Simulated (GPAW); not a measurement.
# The basis that the transmission of a Ag chain with a Pd atom bridging one bond needs

How well does a Ag chain with a Pd atom bridging one bond conduct at low bias, and how far do basis and functional move the answer?

Program: GPAW 26.7.0. Level of theory: GPAW LCAO, PAW setups; Landauer transmission from Green's functions with principal layers (ASE), zero bias. Results are calculated unless marked as measured.

### 1. The starting structure

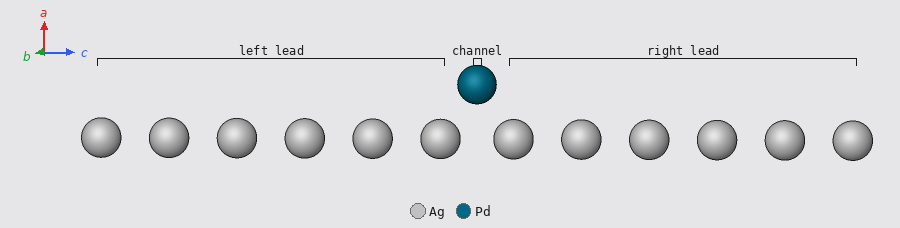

The starting structure, seen from the side, with the c axis across the page (silver light grey, palladium blue).

The cell holds 13 atoms: 12 Ag and 1 Pd. Cell: a = 9.000 Å, b = 9.000 Å, c = 32.120 Å, α = 90.0°, β = 90.0°, γ = 90.0°. Regions: left lead, 6 atoms (6 Ag); channel, 1 atom (1 Pd); right lead, 6 atoms (6 Ag). Vacuum lies along a and b. The structure is stacked along c, and the current runs across the ab planes.

### 2. Double-zeta polarised basis

Localised orbitals split the wire into layers that couple to their neighbours alone, which is what the Green's function method needs; double zeta with polarisation is the usual level for numbers.

Contents of run.py:

```python
import json
import numpy as np
from ase import Atoms
from ase.transport.calculators import TransportCalculator
from gpaw import GPAW, FermiDirac
from gpaw.lcao.tools import get_lcao_hamiltonian
from scipy.linalg import eigh

# The junction with lead layers at both ends, along the third cell vector
device = Atoms(
    ['Ag', 'Ag', 'Ag', 'Ag', 'Ag', 'Ag', 'Pd', 'Ag', 'Ag', 'Ag', 'Ag', 'Ag', 'Ag'],
    positions=[
        [4.50000, 4.50000, 1.33000],
        [4.50000, 4.50000, 3.99000],
        [4.50000, 4.50000, 6.65000],
        [4.50000, 4.50000, 9.31000],
        [4.50000, 4.50000, 11.97000],
        [4.50000, 4.50000, 14.63000],
        [6.61818, 4.50000, 16.06000],
        [4.50000, 4.50000, 17.49000],
        [4.50000, 4.50000, 20.15000],
        [4.50000, 4.50000, 22.81000],
        [4.50000, 4.50000, 25.47000],
        [4.50000, 4.50000, 28.13000],
        [4.50000, 4.50000, 30.79000]],
    cell=[[9.0, 0.0, 0.0], [0.0, 9.0, 0.0], [0.0, 0.0, 32.12]],
    pbc=True)

# One principal layer of the lead: the first 4 atoms of the device
lead = Atoms(
    ['Ag', 'Ag', 'Ag', 'Ag'],
    positions=[
        [4.50000, 4.50000, 1.33000],
        [4.50000, 4.50000, 3.99000],
        [4.50000, 4.50000, 6.65000],
        [4.50000, 4.50000, 9.31000]],
    cell=[[9.0, 0.0, 0.0], [0.0, 9.0, 0.0], [0.0, 0.0, 10.64]],
    pbc=True)

settings = dict(mode='lcao', basis='dzp', xc='PBE', h=0.2,
                occupations=FermiDirac(0.1), maxiter=250,
                mixer=dict(beta=0.1, nmaxold=8, weight=100.0),
                convergence=dict(density=0.0001))
energies = np.arange(-2, 2 + 1e-9, 0.05)
eta = 0.0001
n1, n2 = 1, 1
# k and -k transmit alike, so half of the mesh across the current serves
mesh = [(i, j) for i in range(n1) for j in range(n2) if (i, j) <= (-i % n1, -j % n2)]
weights = np.array([1 if (i, j) == (-i % n1, -j % n2) else 2 for i, j in mesh]) / (n1 * n2)

# [... helper functions left out ...]
fermi_lead = ground_state(lead, (1, 1, 11), 'lead.txt')
fermi_device = ground_state(device, (1, 1, 3), 'device.txt')
# [... loop over the mesh left out, but for ...]
        # Shift the lead onto the potential of the device's first layer
        shift = ((H[:, 0, 0] - H0[:, 0, 0]) / S0[0, 0]).real.mean()
# [...]
kT = 8.617333e-5 * 500
bias = [0.1, 0.2, 0.5, 1.0, 1.5, 2.0]
# [... integrals and printing left out ...]
```

The run is started by

```
$ OMP_NUM_THREADS=1 OPENBLAS_NUM_THREADS=1 python run.py
```

Output:

```text
basis functions: device 351, principal layer 108
Fermi level: lead -3.7843 eV, device -3.6622 eV; lead shifted by 0.0001 eV
largest coupling past the next layer 3.56e-05 eV, largest misfit of the first layer 0.026 eV
  E-E_F (eV)   T (one spin)  channels
    -2.000    7.6328e-01    3.0000
    -1.950    6.1126e-01    3.0000
    -1.900    4.5990e-01    3.0000
    -1.850    3.1285e-01    3.0000
    -1.800    1.6981e-01    3.0000
    -1.750    6.7190e-02    1.0000
    -1.700    3.5114e-02    1.0000
    -1.650    1.3799e-02    1.0000
    -1.600    8.8407e-07    0.0000
    -1.550    4.4792e-08    0.0000
    -1.500    3.3233e-08    0.0000
    -1.450    6.2726e-08    0.0000
    -1.400    5.6375e-08    0.0000
    -1.350    5.5790e-08    0.0000
    -1.300    5.6343e-08    0.0000
    -1.250    5.7346e-08    0.0000
[...]
1.650    5.0214e-01    1.0000
     1.700    3.4544e-01    1.0000
     1.750    1.6533e-01    1.0000
     1.800    2.5009e-02    1.0000
     1.850    1.6136e-02    1.0000
     1.900    1.4992e-01    1.0000
     1.950    3.3882e-01    1.0000
     2.000    5.0808e-01    1.0000
conductance at 500 K: 0.87236 G0 a cell; thermopower -3.798 uV/K
current from the zero-bias T(E) at 0.1 V: 6.7558 uA
current from the zero-bias T(E) at 0.2 V: 13.493 uA
current from the zero-bias T(E) at 0.5 V: 33.39 uA
current from the zero-bias T(E) at 1.0 V: 59.088 uA
current from the zero-bias T(E) at 1.5 V: 82.913 uA
current from the zero-bias T(E) at 2.0 V: 117.5 uA
```

Wall time 73 s (1 thread of Arm Neoverse V2, shared host); peak memory 1.3 GiB.

This step gave:

- conductance: 0.8724 G₀
- thermopower: -3.798 μV/K
- largest coupling past the next principal layer: 3.56e-5 eV
- largest misfit of the first principal layer: 0.02601 eV
- shift that aligns the lead: 6.58e-5 eV
- basis functions of the junction: 351
- basis functions of a principal layer: 108
- transmission at the Fermi level (one spin): 0.8759
- open channels of the lead at the Fermi level (one spin): 1

One spin. The transmission, zone mean by energy, zero at the Fermi level:

| energy (eV) | transmission, zone mean |
| --- | --- |
| -2.000 | 0.763 |
| -1.800 | 0.170 |
| -1.600 | 8.8e-7 |
| -1.400 | 5.6e-8 |
| -1.200 | 5.8e-8 |
| -1.000 | 0.989 |
| -0.800 | 0.897 |
| -0.750 | 0.981 |
| -0.600 | 0.0408 |
| -0.400 | 0.0714 |
| -0.200 | 0.803 |
| 0.000 | 0.876 |
| 0.200 | 0.910 |
| 0.400 | 0.924 |
| 0.600 | 0.932 |
| 0.800 | 0.935 |
| 1.000 | 0.930 |
| 1.200 | 0.908 |
| 1.400 | 0.842 |
| 1.600 | 0.620 |
| 1.800 | 0.0250 |
| 2.000 | 0.508 |

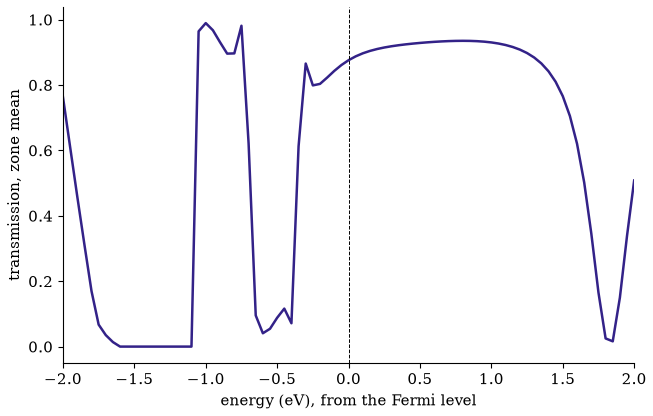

Transmission, zone mean, plotted against energy.

Crossings of the lead's bands, unfolded to its shortest repeat. Open channels, zone mean against energy, zero at the Fermi level:

| energy (eV) | open channels, zone mean |
| --- | --- |
| -2.000 | 3 |
| -1.500 | 0 |
| -1.000 | 1 |
| -0.500 | 1 |
| 0.000 | 1 |
| 0.500 | 1 |
| 1.000 | 1 |
| 1.500 | 1 |
| 2.000 | 1 |

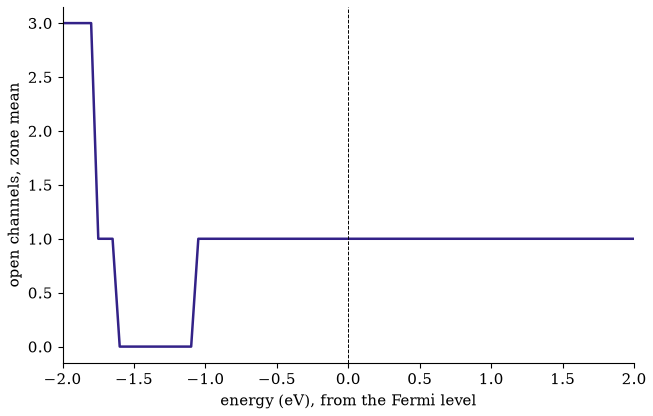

Open channels, zone mean, plotted against energy.

Not self-consistent under bias; the bias window is split evenly. The current through one cell, from the zero-bias transmission by bias:

| bias (V) | current through one cell, from the zero-bias transmission (μA) |
| --- | --- |
| 0.100 | 6.76 |
| 0.200 | 13.5 |
| 0.500 | 33.4 |
| 1.000 | 59.1 |
| 1.500 | 82.9 |
| 2.000 | 118 |

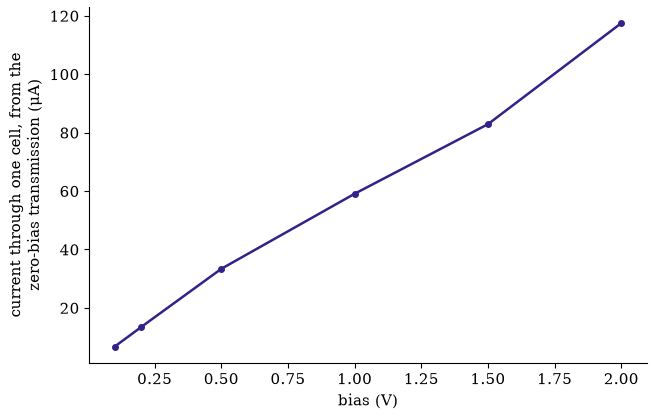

Current through one cell, from the zero-bias transmission, plotted against bias.

Table of transmission of the three most open eigenchannels by energy, zero at the Fermi level:

| energy (eV) | channel 1 | channel 2 | channel 3 |
| --- | --- | --- | --- |
| -2.000 | 0.450 | 0.292 | 0.0206 |
| -1.800 | 0.142 | 0.0269 | 8.8e-4 |
| -1.600 | 8.4e-7 | 4.6e-8 | 2.9e-11 |
| -1.400 | 5.6e-8 | 3.2e-11 | 3.0e-12 |
| -1.200 | 5.8e-8 | 1.6e-11 | 6.8e-12 |
| -1.000 | 0.989 | 2.2e-9 | 1.3e-9 |
| -0.800 | 0.897 | 3.4e-8 | 2.6e-11 |
| -0.600 | 0.0408 | 3.9e-8 | 3.0e-11 |
| -0.400 | 0.0714 | 3.7e-8 | 2.9e-11 |
| -0.200 | 0.803 | 4.4e-8 | 3.1e-11 |
| 0.000 | 0.876 | 4.5e-8 | 3.1e-11 |
| 0.200 | 0.910 | 4.6e-8 | 3.1e-11 |
| 0.400 | 0.924 | 4.7e-8 | 3.1e-11 |
| 0.600 | 0.932 | 4.7e-8 | 3.0e-11 |
| 0.800 | 0.935 | 4.7e-8 | 3.0e-11 |
| 1.000 | 0.930 | 4.8e-8 | 3.0e-11 |
| 1.200 | 0.908 | 4.8e-8 | 3.0e-11 |
| 1.400 | 0.842 | 4.8e-8 | 2.9e-11 |
| 1.600 | 0.620 | 4.8e-8 | 2.9e-11 |
| 1.800 | 0.0250 | 4.5e-8 | 2.9e-11 |
| 2.000 | 0.508 | 4.9e-8 | 2.9e-11 |

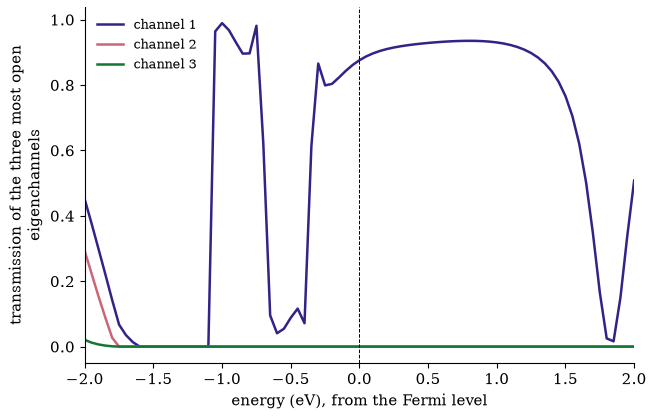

Transmission of the three most open eigenchannels, plotted against energy.

Couplings past the next layer reach 3.6e-5 eV, small enough to drop; the matrix elements of the cell's first layer differ from the bulk lead's by up to 0.026 eV. That layer keeps its own values in the calculation, and only beyond it is the lead taken as perfect. The Fermi levels of lead and junction count from different zeros of potential, one for each periodic cell; with both set to zero, the small remaining shift is what aligns them. By hand: G = 0.8724 × 77.48 μS = 67.6 μS, a resistance of 14.8 kΩ; at 0.1 V a linear junction would pass 6.76 μA, and the integral over the bias window gives 6.76 μA. Mott's formula, S = -(π²/3)(k_B²T/e) d ln T/dE, has the prefactor 12.2 μV/K·eV at 500 K; T = 0.8611 at -0.05 eV and 0.8877 at 0.05 eV give a slope of 0.304 per eV and S = -3.71 μV/K, beside -3.80 μV/K from the thermal integral, which interpolates the same grid.

### 3. GPAW, szp: basis = "szp(dzp)"

The second zeta is dropped, the polarisation orbitals stay.

run.py: that of step 2 with these lines changed.

```diff
@@ -39,3 +39,3 @@
 
-settings = dict(mode='lcao', basis='dzp', xc='PBE', h=0.2,
+settings = dict(mode='lcao', basis='szp(dzp)', xc='PBE', h=0.2,
                 occupations=FermiDirac(0.1), maxiter=250,
```

Output:

```text
basis functions: device 195, principal layer 60
Fermi level: lead -3.7331 eV, device -3.6431 eV; lead shifted by 0.0030 eV
largest coupling past the next layer 3.56e-05 eV, largest misfit of the first layer 0.029 eV
  E-E_F (eV)   T (one spin)  channels
    -2.000    7.5779e-01    3.0000
    -1.950    6.2395e-01    3.0000
    -1.900    4.8698e-01    3.0000
    -1.850    3.5129e-01    3.0000
    -1.800    2.2105e-01    3.0000
    -1.750    8.9191e-02    3.0000
    -1.700    4.0644e-02    1.0000
    -1.650    1.8476e-02    1.0000
    -1.600    4.1453e-03    1.0000
    -1.550    1.2728e-07    0.0000
    -1.500    1.2821e-07    0.0000
    -1.450    1.2811e-07    0.0000
    -1.400    1.3501e-07    0.0000
    -1.350    1.3483e-07    0.0000
    -1.300    1.3684e-07    0.0000
    -1.250    1.3975e-07    0.0000
[...]
1.650    7.5730e-01    1.0000
     1.700    6.8587e-01    1.0000
     1.750    5.8402e-01    1.0000
     1.800    4.4127e-01    1.0000
     1.850    2.5851e-01    1.0000
     1.900    7.7660e-02    1.0000
     1.950    1.4249e-04    1.0000
     2.000    9.0657e-02    1.0000
conductance at 500 K: 0.89606 G0 a cell; thermopower -2.545 uV/K
current from the zero-bias T(E) at 0.1 V: 6.9406 uA
current from the zero-bias T(E) at 0.2 V: 13.869 uA
current from the zero-bias T(E) at 0.5 V: 34.459 uA
current from the zero-bias T(E) at 1.0 V: 61.718 uA
current from the zero-bias T(E) at 1.5 V: 82.671 uA
current from the zero-bias T(E) at 2.0 V: 115.43 uA
```

Elapsed: 47 s, on 1 thread; peak memory 1.2 GiB.

This step gave:

```yaml
conductance: 0.8961 G₀
thermopower: -2.545 μV/K
largest_misfit_of_the_first_principal_layer: 0.02860 eV
shift_that_aligns_the_lead: 0.003046 eV
basis_functions_of_the_junction: 195
basis_functions_of_a_principal_layer: 60
transmission_at_the_fermi_level_one_spin: 0.8983
```

One spin. Table of transmission, zone mean by energy, zero at the Fermi level:

| energy (eV) | transmission, zone mean |
| --- | --- |
| -2.000 | 0.758 |
| -1.800 | 0.221 |
| -1.600 | 0.00415 |
| -1.400 | 1.4e-7 |
| -1.200 | 1.4e-7 |
| -1.000 | 0.989 |
| -0.800 | 0.992 |
| -0.600 | 0.0489 |
| -0.400 | 0.127 |
| -0.350 | 0.976 |
| -0.200 | 0.850 |
| 0.000 | 0.898 |
| 0.200 | 0.923 |
| 0.400 | 0.934 |
| 0.600 | 0.941 |
| 0.800 | 0.946 |
| 0.900 | 0.947 |
| 1.000 | 0.946 |
| 1.200 | 0.937 |
| 1.400 | 0.905 |
| 1.600 | 0.808 |
| 1.800 | 0.441 |
| 2.000 | 0.0907 |

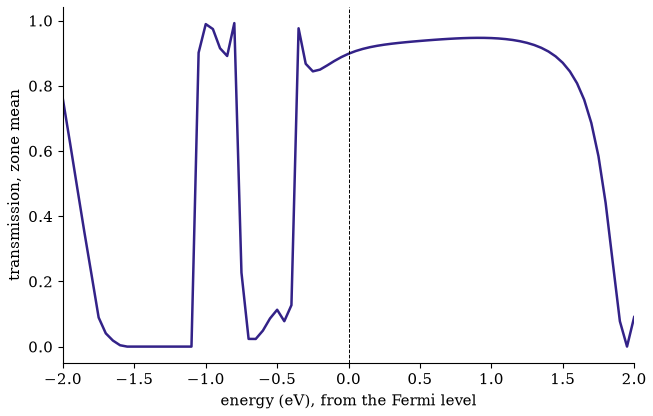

Transmission, zone mean against energy.

Crossings of the lead's bands, unfolded to its shortest repeat. Table of open channels, zone mean by energy, zero at the Fermi level:

| energy (eV) | open channels, zone mean |
| --- | --- |
| -2.0000 | 3 |
| -1.7500 | 3 |
| -1.5000 | 0 |
| -1.2500 | 0 |
| -1.0000 | 1 |
| -0.7500 | 1 |
| -0.5000 | 1 |
| -0.2500 | 1 |
| 0.0000 | 1 |
| 0.2500 | 1 |
| 0.5000 | 1 |
| 0.7500 | 1 |
| 1.0000 | 1 |
| 1.2500 | 1 |
| 1.5000 | 1 |
| 1.7500 | 1 |
| 2.0000 | 1 |

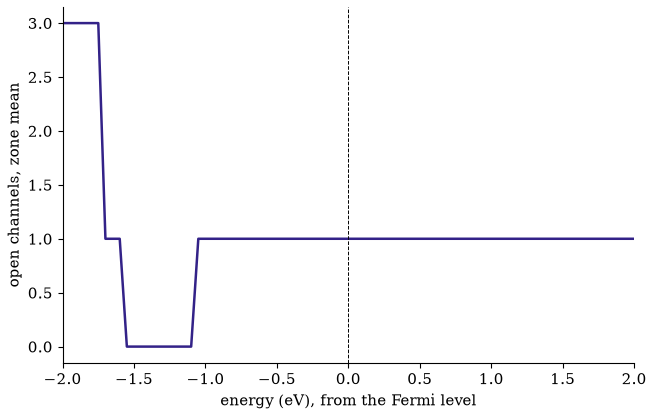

Open channels, zone mean against energy.

Not self-consistent under bias; the bias window is split evenly. Current through one cell, from the zero-bias transmission against bias:

| bias (V) | current through one cell, from the zero-bias transmission (μA) |
| --- | --- |
| 0.100 | 6.94 |
| 0.200 | 13.9 |
| 0.500 | 34.5 |
| 1.000 | 61.7 |
| 1.500 | 82.7 |
| 2.000 | 115 |

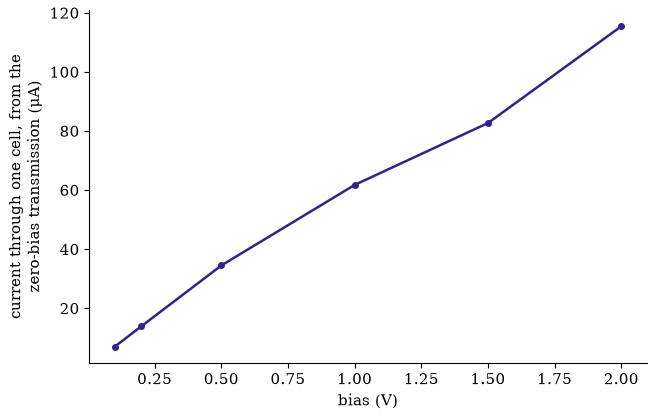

Current through one cell, from the zero-bias transmission against bias.

Table of transmission of the three most open eigenchannels by energy, zero at the Fermi level:

| energy (eV) | channel 1 | channel 2 | channel 3 |
| --- | --- | --- | --- |
| -2.0000 | 0.439 | 0.299 | 0.0206 |
| -1.7500 | 0.0860 | 0.00311 | 5.3e-5 |
| -1.5000 | 1.3e-7 | 0 | 0 |
| -1.2500 | 1.4e-7 | 0 | 0 |
| -1.0000 | 0.989 | 5.1e-8 | 0 |
| -0.7500 | 0.227 | 1.2e-7 | 0 |
| -0.5000 | 0.113 | 1.2e-7 | 0 |
| -0.2500 | 0.844 | 1.3e-7 | 0 |
| 0.0000 | 0.898 | 1.3e-7 | 0 |
| 0.2500 | 0.926 | 1.3e-7 | 0 |
| 0.5000 | 0.938 | 1.4e-7 | 0 |
| 0.7500 | 0.945 | 1.4e-7 | 0 |
| 1.0000 | 0.946 | 1.4e-7 | 0 |
| 1.2500 | 0.932 | 1.4e-7 | 0 |
| 1.5000 | 0.871 | 1.5e-7 | 0 |
| 1.7500 | 0.584 | 1.5e-7 | 0 |
| 2.0000 | 0.0907 | 1.5e-7 | 0 |

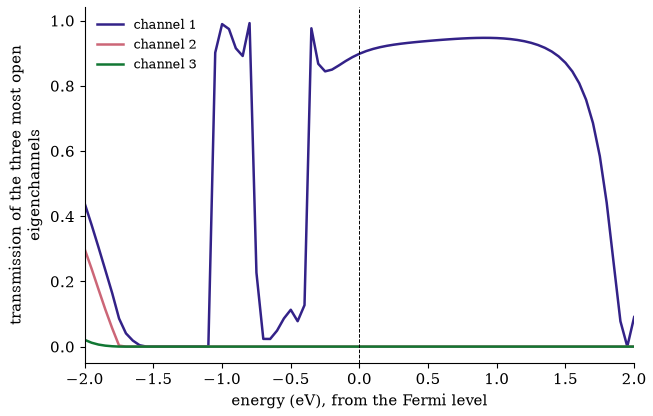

Transmission of the three most open eigenchannels against energy.

The conductance, 0.896 G₀, lies 2.7 % above that of the dzp run.

### 4. GPAW, sz: basis = "sz(dzp)"

The minimal basis is the cheapest rung: no second zeta and no polarisation.

run.py: that of step 3 with these lines changed.

```diff
@@ -39,3 +39,3 @@
 
-settings = dict(mode='lcao', basis='szp(dzp)', xc='PBE', h=0.2,
+settings = dict(mode='lcao', basis='sz(dzp)', xc='PBE', h=0.2,
                 occupations=FermiDirac(0.1), maxiter=250,
```

Output:

```text
basis functions: device 156, principal layer 48
Fermi level: lead -3.7330 eV, device -3.6485 eV; lead shifted by 0.0005 eV
largest coupling past the next layer 3.59e-05 eV, largest misfit of the first layer 0.018 eV
  E-E_F (eV)   T (one spin)  channels
    -2.000    8.4791e-01    3.0000
    -1.950    7.3119e-01    3.0000
    -1.900    6.2266e-01    3.0000
[...]
1.950    4.2845e-02    1.0000
     2.000    5.0171e-03    1.0000
conductance at 500 K: 0.87292 G0 a cell; thermopower -3.158 uV/K
current from the zero-bias T(E) at 0.1 V: 6.7611 uA
current from the zero-bias T(E) at 0.2 V: 13.509 uA
current from the zero-bias T(E) at 0.5 V: 33.534 uA
current from the zero-bias T(E) at 1.0 V: 59.388 uA
current from the zero-bias T(E) at 1.5 V: 79.489 uA
current from the zero-bias T(E) at 2.0 V: 111.76 uA
```

Wall time 41 s (1 thread); peak memory 1.2 GiB.

This step gave:

* conductance: 0.8729 G₀
* thermopower: -3.158 μV/K
* largest coupling past the next principal layer: 3.59e-5 eV
* largest misfit of the first principal layer: 0.01822 eV
* shift that aligns the lead: 5.30e-4 eV
* basis functions of the junction: 156
* basis functions of a principal layer: 48
* transmission at the Fermi level (one spin): 0.8754

The conductance equals that of the dzp run to 0.2 %.

### 5. RPBE in the dzp basis: xc = "RPBE"

Back in the dzp basis, the functional changes from PBE to RPBE, to set the spread between functionals beside that between bases.

run.py: that of step 4 with these lines changed.

```diff
@@ -39,3 +39,3 @@
 
-settings = dict(mode='lcao', basis='sz(dzp)', xc='PBE', h=0.2,
+settings = dict(mode='lcao', basis='dzp', xc='RPBE', h=0.2,
                 occupations=FermiDirac(0.1), maxiter=250,
```

Output:

```text
basis functions: device 351, principal layer 108
Fermi level: lead -3.6149 eV, device -3.4958 eV; lead shifted by -0.0015 eV
largest coupling past the next layer 3.60e-05 eV, largest misfit of the first layer 0.027 eV
  E-E_F (eV)   T (one spin)  channels
    -2.000    5.4691e-01    3.0000
    -1.950    3.8826e-01    3.0000
    -1.900    2.3109e-01    3.0000
[...]
1.950    4.0654e-01    1.0000
     2.000    5.6718e-01    1.0000
conductance at 500 K: 0.8766 G0 a cell; thermopower -3.392 uV/K
current from the zero-bias T(E) at 0.1 V: 6.7892 uA
current from the zero-bias T(E) at 0.2 V: 13.563 uA
current from the zero-bias T(E) at 0.5 V: 33.647 uA
current from the zero-bias T(E) at 1.0 V: 59.944 uA
current from the zero-bias T(E) at 1.5 V: 83.586 uA
current from the zero-bias T(E) at 2.0 V: 118.05 uA
```

Run time: 76 s. Hardware: 1 thread; peak memory 1.3 GiB.

This step gave:

```yaml
conductance: 0.8766 G₀
thermopower: -3.392 μV/K
largest_coupling_past_the_next_principal_layer: 3.60e-5 eV
largest_misfit_of_the_first_principal_layer: 0.02740 eV
shift_that_aligns_the_lead: -0.001522 eV
basis_functions_of_the_junction: 351
basis_functions_of_a_principal_layer: 108
transmission_at_the_fermi_level_one_spin: 0.8796
```

The conductance, 0.877 G₀, lies 0.5 % above that of the dzp run.

(Continued in part 2 of 2.)

[Logs are printed without paths, hosts, clocks, repeated set-up lines and the standing remarks that a program may print on its own settings, such as how far it seeks lower states.]

[Hosts, paths, dates, database ids (printed as entryN), source tags and the programs' standing remarks are cut or masked in the printed files.]
